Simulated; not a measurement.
## 1T-PtSe2 under 1T-SnS2, AA': dipole of the cell against applied field, fitted and tested on a withheld row

System: 1T-PtSe2 under 1T-SnS2, AA', 2 Se, 1 Pt, 2 S and 1 Sn in the cell. Cell as run: a = 3.698, b = 3.698, c = 26.382 Å, angles 90.0, 90.0, 120.0°, 6 atoms. From the study “Stack of 1T-PtSe2 under 1T-SnS2, upper layer turned by 180° in a perpendicular field”.

Method: plane-wave DFT, PBE-D3(BJ), built-in PAW; response to a field along the normal, atoms held. The program's warnings: xc potential rough in thin density. Semilocal functionals give gaps that are too small, and excitons are not included. Spin-orbit coupling is left out, which matters for the bands of elements this heavy.

Results; the value marked ? is withheld:

```csv
applied field (V/Å),dipole of the cell (e·Å)
-0.4,?
-0.3,-0.1919
-0.2,-0.1256
-0.1,-0.0600
-0.05,-0.0274
0,0.0051
0.05,0.0374
0.1,0.0697
0.2,0.1341
0.3,0.1984
0.4,0.2628
```

**Question.** Fit the rows given and predict the dipole of the cell at applied field = -0.4 V/Å.

**Law.** In a weak field the induced dipole is proportional to the field, so the points should lie on a straight line whose intercept is the permanent dipole. In symbols, p = c0 + c1 F, with dipole of the cell in e·Å.

**Fit.** Least squares on 10 rows: the means are 0.04 for F and 0.03026 for the value; the sums about the means are Sxx = 0.429 and Sxy = 0.278256. So c1 = Sxy/Sxx = 0.648615 and c0 = 0.03026 − c1 × 0.04 = 0.0043154.

```csv
applied field (V/Å),computed,fit,computed − fit
-0.3,-0.1919,-0.19027,-0.00163
-0.2,-0.1256,-0.12541,-0.00019
-0.1,-0.0600,-0.06055,0.00055
-0.05,-0.0274,-0.02812,0.00072
0,0.0051,0.00432,0.00078
0.05,0.0374,0.03675,0.00065
0.1,0.0697,0.06918,0.00052
0.2,0.1341,0.13404,0.00006
0.3,0.1984,0.19890,-0.00050
0.4,0.2628,0.26376,-0.00096
```

The slope, 0.649 e Å²/V, is the response of the cell; times 14.40 eV Å it is a polarisability volume α of 9.34 Å³. Over the cell's area of 11.84 Å², 4πα/A = 9.91 Å, which in a slab model is d (1 − 1/ε).

**Prediction.** At applied field = -0.4 V/Å the law predicts -0.25513 e·Å. The computed value is -0.2587 e·Å, 0.00357 below the prediction (1.4 % of it). The row lies beyond the fitted rows, so this is an extrapolation. The miss is 4.6 times the rms residual of the fit, 0.00077.

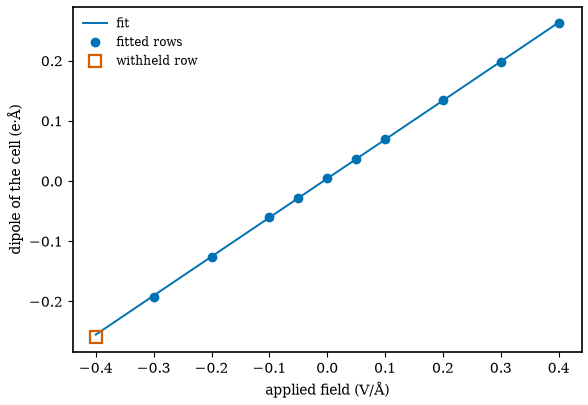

The rows, the fitted law and the withheld row.

Wall times in the study that this comes from, which may hold more runs than are used here (PBE-D3(BJ), SnPtSe2S2, 6 atoms, k-mesh 12×12×1, cutoff 420 eV), all on 4 threads of Arm Neoverse V1, shared host:

| run | runs | wall time |
| --- | --- | --- |
| SCF, bands and DOS | 1 | 21 s |
| SCF and bands | 10 | 21 to 23 s each |

[Logs are printed without paths, hosts, clocks, repeated set-up lines and the standing remarks that a program may print on its own settings, such as how far it seeks lower states.]

[Hosts, paths, dates, database ids (printed as entryN), source tags and the programs' standing remarks are cut or masked in the printed files.]

[Maps of the electrostatic potential energy from the program leave out the sawtooth potential of an applied field or a dipole correction, so their vacuum need not be flat; planar profiles and work functions include it.]
